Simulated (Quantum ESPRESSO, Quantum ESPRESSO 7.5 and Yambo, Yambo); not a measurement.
# Excitons of PtS2 (1T monolayer) on ever denser meshes

Wanted: excitons and ε₂ of PtS2 (1T monolayer), with cost.

Method: PBE and many-body steps on it, plane waves, in Quantum ESPRESSO 7.5 and Yambo 5.3.0.

## 1. Starting point

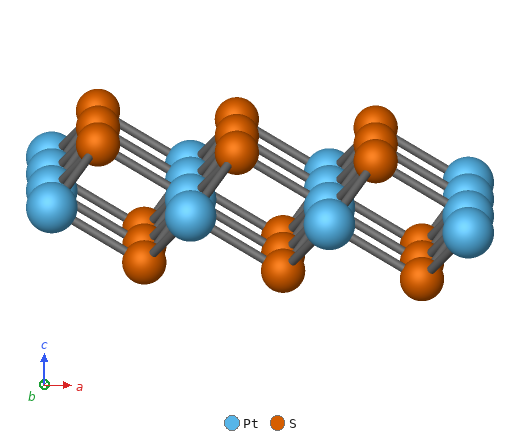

The starting structure, seen nearly edge on (platinum blue, sulfur orange). 3×3×1 cells are drawn. Some periodic images of atoms are drawn too.

The cell holds 3 atoms: 1 Pt and 2 S. Cell: a = 3.574 Å, b = 3.574 Å, c = 15.000 Å, α = 90.0°, β = 90.0°, γ = 120.0°. Vacuum lies along c.

The structure was relaxed with PBE. The runs that relaxed it are not among those shown. Spin-orbit coupling is left out unless a step names it.

## 2. Empty states on the mesh, 6×6×1 mesh, 92 bands

This step: Quantum ESPRESSO 7.5; DFT, PBE, plane waves, norm-conserving pseudopotentials.

The sums over transitions need many empty states on a uniform mesh; this step solves for them.

pw.in reads:

```
&control
  calculation = 'nscf'
  prefix = 'x'
  outdir = 'o'
  pseudo_dir = 'pseudo'
/
&system
  ibrav = 0
  nat = 3
  ntyp = 2
  ecutwfc = 76.0
  nbnd = 92
  force_symmorphic = .true.
/
&electrons
  conv_thr = 1e-9
  electron_maxstep = 80
  diago_full_acc = .true.
  diago_thr_init = 5e-6
/
ATOMIC_SPECIES
  Pt 195.08 Pt.upf
  S 32.06 S.upf
CELL_PARAMETERS angstrom
  3.5735303220 0.0000000000 0.0000000000
  -1.7867651610 3.0947680400 0.0000000000
  0.0000000000 0.0000000000 15.0000000000
ATOMIC_POSITIONS crystal
  Pt 0.0000000000 0.0000000000 0.5000000000
  S 0.3333333333 0.6666666667 0.5818569338
  S 0.6666666667 0.3333333333 0.4181430662
K_POINTS automatic
  6 6 1 0 0 0
```

Launch:

```
> OMP_NUM_THREADS=1 mpirun -n 4 pw.x -nk 4 -in pw.in > pw.out
```

The program printed:

```text
Program PWSCF v.7.5 starts

     This program is part of the open-source Quantum ESPRESSO suite
     for quantum simulation of materials; please cite
         "P. Giannozzi et al., J. Phys.:Condens. Matter 21 395502 (2009);
         "P. Giannozzi et al., J. Phys.:Condens. Matter 29 465901 (2017);
         "P. Giannozzi et al., J. Chem. Phys. 152 154105 (2020);
     in publications or presentations arising from this work. More details at

     Atomic positions and unit cell read from directory:
     o/x.save/

     Message from routine setup:
[...]
k = 0.0000 0.3849 0.0000 ( 12540 PWs)   bands (ev):

[...]
29.2747  29.2888  29.5043  29.5061  30.0552  30.8745  31.0773  31.2221
    31.4941  31.9095  32.1594  32.4025  32.5825  32.9871  33.2269  33.6141
    34.0010  34.0715  34.3192  34.7383

          k = 0.0000-0.5774 0.0000 ( 12518 PWs)   bands (ev):

     [... further k-points ...]

     highest occupied, lowest unoccupied level (ev):    -0.8916    1.1476

     XML data file, pseudopotentials, collected wavefunctions

=------------------------------------------------------------------------------=
   JOB DONE.
=------------------------------------------------------------------------------=
```

Elapsed: 21 s, on 4 MPI ranks of Arm Neoverse V2, shared host; peak memory 0.71 GiB; 82 s of CPU time.

Numbers from this step:

```yaml
gap: 2.039 eV
k_of_the_valence_top: 0.1667, 0.1667, 0
k_of_the_conduction_bottom: 0, 0.1667, 0
least_direct_gap: 2.065 eV
k_points_computed: 7
lowest_point_of_the_top_converged_band_above_the_valence_top: 33.73 eV
```

On this mesh the gap is 2.039 eV.

The density comes from a self-consistent run that is not shown.

## 3. Conversion and set-up

This step: Yambo 5.3.0; conversion and set-up on PBE, plane waves, norm-conserving pseudopotentials.

The states are converted to the many-body program's format and the q mesh is built.

Launch:

```
> (cd o/x.save; p2y > p2y.log; mv SAVE ../..); yambo > setup.log
```

The program printed:

```text
 Yambo, version 5.3.0

 [02] CORE Variables Setup
 =========================

  [02.01] Unit cells
  ==================

  Cell kind             :  HCP
  Atoms in the cell     :  Pt  S
  number of Pt atoms    :  1
  number of S  atoms    :  2

  List of atomic masses
  Mass of Pt    :  195.0800
  Mass of S     :  32.06000

  List of atomic coordinates    : [cc]
  Pt1       :   0.00000   0.00000  14.17295  order 1
  S1       : -0.33765E-09   3.8988       16.493      order 2
  S2       :   3.37650   1.94942  11.85264  order 3

[...]
BZ  Q-points                                      :   36

 K/Q-points units:
 rlu = crystal or reduced units; cc = cartesian coordinates; iku = interal k-units

 Q [1]          [rlu]:  0.000000  0.000000  0.000000
 Q [2]          [rlu]:  0.89679E-17  0.16667       0.0000
 Q [3]          [rlu]:  0.17936E-16  0.33333       0.0000
 Q [4]          [rlu]: -0.26904E-16 -0.50000       0.0000
 Q [5]          [rlu]:  0.166667  0.166667  0.000000
 Q [6]          [rlu]:  0.166667  0.333333  0.000000
 Q [7]          [rlu]:  0.333333  0.333333  0.000000

  [03.01] X indexes
  =================

   [03.01.01] Sigma indexes
   ========================

 [06] Game Over & Game summary
```

## 4. Screening and self-energy, 6×6×1 mesh, 92 bands, screening to 108.8 eV

G0W0 replaces the xc potential by the self-energy, built once from these orbitals. Only a window of levels is corrected, while the sums run over the empty bands that the input names.

This step: G0W0 on PBE, plane waves, norm-conserving pseudopotentials.

gw1.in reads:

```
HF_and_locXC
gw0
dyson
ppa
em1d
rim_cut
rim_w
RandQpts= 3000000
RandGvec= 100 RL
CUTGeo= "slab z"
RandGvecW= 9 RL
EXXRLvcs= 76 Ry
VXCRLvcs= 304 Ry
Chimod= "HARTREE"
% BndsRnXp
 1 | 92 |
%
NGsBlkXp= 8 Ry
% LongDrXp
 1 | 1 | 0 |
%
% GbndRnge
 1 | 92 |
%
DysSolver= "n"
ExtendOut
PPAPntXp= 27.21138 eV
% QPkrange
 5 | 5 | 14 | 17 |
 2 | 2 | 14 | 17 |
 1 | 1 | 14 | 17 |
%
```

Launch:

```
> OMP_NUM_THREADS=2 mpirun -n 2 yambo -F gw1.in -J gw1 -C gw1 > gw1.log
```

The program printed:

```text
 Yambo, version 5.3.0

 [02] CORE Variables Setup
 =========================

  [... cell, symmetries and grids as in the set-up ...]

  [02.05] Energies & Occupations
  ==============================

  [X] === General ===
  [X] Electronic Temperature                        :  0.000000  0.000000 [eV K]
  [X] Bosonic    Temperature                        :  0.000000  0.000000 [eV K]
  [X] Finite Temperature mode                       : no
  [X] El. density                                   :  0.18084E+24 [cm-3]
[...]
QP @ state[ 1 ] b range                          :  14  17
  QP @ state[ 2 ] K range                          :   5   5
  QP @ state[ 2 ] b range                          :  14  17
  GF energies kind                                 : Perdew, Burke & Ernzerhof(X)+Perdew, Burke & Ernzerhof(C)
  GF WF`s kind                                     : Perdew, Burke & Ernzerhof(X)+Perdew, Burke & Ernzerhof(C)
  Xs energies kind                                 : Perdew, Burke & Ernzerhof(X)+Perdew, Burke & Ernzerhof(C)
  Xs WF`s kind                                     : Perdew, Burke & Ernzerhof(X)+Perdew, Burke & Ernzerhof(C)

 [14] Game Over & Game summary
```

Numbers from this step:

```yaml
g0w0_gap_on_the_points_computed: 3.275 eV
starting_gap_on_the_mesh: 2.039 eV
k_of_the_valence_top: 0, 0.1667, 0
k_of_the_conduction_bottom: 0, 0.1667, 0
least_direct_g0w0_gap_on_the_computed_points: 3.275 eV
```

The gap on the mesh goes from 2.04 eV to 3.27 eV, a correction of +1.24 eV.

The gap opens by 1.236 eV; the next steps shift the empty bands rigidly by 1.210 eV, the correction at the start's least direct gap. The exciton steps add spin-orbit coupling, which this shift does not hold.

## 5. Empty states on the mesh, 6×6×1 mesh, 68 bands

This step: Quantum ESPRESSO 7.5; DFT, PBE with spin-orbit coupling, plane waves, norm-conserving pseudopotentials.

pw.in: that of step 2 with these lines changed.

```diff
@@ -11,4 +11,6 @@
   ecutwfc = 76.0
-  nbnd = 92
+  nbnd = 68
   force_symmorphic = .true.
+  noncolin = .true.
+  lspinorb = .true.
 /
```

Launch:

```
> OMP_NUM_THREADS=1 mpirun -n 4 pw.x -nk 4 -in pw.in > pw.out
```

The program printed:

```text
[banner, memory and clock lines left out]
Program PWSCF v.7.5 starts

     Atomic positions and unit cell read from directory:
     o/x.save/

     Message from routine setup:
     using ibrav=0 with symmetry is DISCOURAGED, use correct ibrav instead

     G-vector sticks info

     bravais-lattice index     =            0
     lattice parameter (alat)  =       6.7530  a.u.
     unit-cell volume          =    1119.4725 (a.u.)^3
     number of atoms/cell      =            3
     number of atomic types    =            2
     number of electrons       =        30.00
[...]
14.3868  14.3868  14.4588  14.4588

          k = 0.0000 0.1925 0.0000 ( 12560 PWs)   bands (ev):

[...]
15.0868  15.0869  15.2325  15.2325

          k = 0.0000 0.3849 0.0000 ( 12540 PWs)   bands (ev):

[...]
9.7512   9.7512  10.0112  10.0112  10.7755  10.7755  11.1871  11.1871
    11.9393  11.9393  12.1496  12.1496  12.5825  12.5825  12.9573  12.9573
    13.0114  13.0114  14.0989  14.0989

          k = 0.0000-0.5774 0.0000 ( 12518 PWs)   bands (ev):

     [... further k-points ...]

     highest occupied, lowest unoccupied level (ev):    -0.8190    1.1683

     XML data file, pseudopotentials, collected wavefunctions
```

Run time: 30 s. Hardware: 4 MPI ranks; peak memory 1 GiB.

Numbers from this step:

| Quantity | Value |
| --- | --- |
| gap | 1.987 eV |
| k of the valence top | 0.1667, 0.1667, 0 |
| k of the conduction bottom | 0, 0.1667, 0 |
| least direct gap | 2.002 eV |
| k points computed | 7 |
| lowest point of the top converged band, above the valence top | 13.46 eV |

On this mesh the gap is 1.987 eV.

The density comes from a self-consistent run that is not shown, made with spin-orbit coupling and fully relativistic files.

## 6. Conversion and set-up

This step: Yambo 5.3.0; conversion and set-up on PBE with spin-orbit coupling, plane waves, norm-conserving pseudopotentials.

Launch:

```
> (cd o/x.save; p2y > p2y.log; mv SAVE ../..); yambo > setup.log
```

The program printed:

```text
 Yambo, version 5.3.0

 [02] CORE Variables Setup
 =========================

  [02.01] Unit cells
  ==================

  Cell kind             :  HCP
  Atoms in the cell     :  Pt  S
  number of Pt atoms    :  1
  number of S  atoms    :  2

  List of atomic masses
  Mass of Pt    :  195.0800
  Mass of S     :  32.06000

  List of atomic coordinates    : [cc]
  Pt1       :   0.00000   0.00000  14.17295  order 1
  S1       : -0.33765E-09   3.8988       16.493      order 2
  S2       :   3.37650   1.94942  11.85264  order 3

[...]
BZ  Q-points                                      :   36

 K/Q-points units:
 rlu = crystal or reduced units; cc = cartesian coordinates; iku = interal k-units

 Q [1]          [rlu]:  0.000000  0.000000  0.000000
 Q [2]          [rlu]:  0.89679E-17  0.16667       0.0000
 Q [3]          [rlu]:  0.17936E-16  0.33333       0.0000
 Q [4]          [rlu]: -0.26904E-16 -0.50000       0.0000
 Q [5]          [rlu]:  0.166667  0.166667  0.000000
 Q [6]          [rlu]:  0.166667  0.333333  0.000000
 Q [7]          [rlu]:  0.333333  0.333333  0.000000

  [03.01] X indexes
  =================

   [03.01.01] Sigma indexes
   ========================

 [06] Game Over & Game summary
```

[end of part 1 of 4]

[Paths, hosts, dates, memory and timing lines, banners, echoed tables and standing remarks are left out of the program output.]

[Logs are printed without paths, hosts, clocks, repeated set-up lines and the standing remarks that a program may print on its own settings, such as how far it seeks lower states.]

[Runs of the session that timed out or met a known fault of the program may be left out.]

[Hosts, paths, dates, database ids (printed as entryN), source tags and the programs' standing remarks are cut or masked in the printed files.]
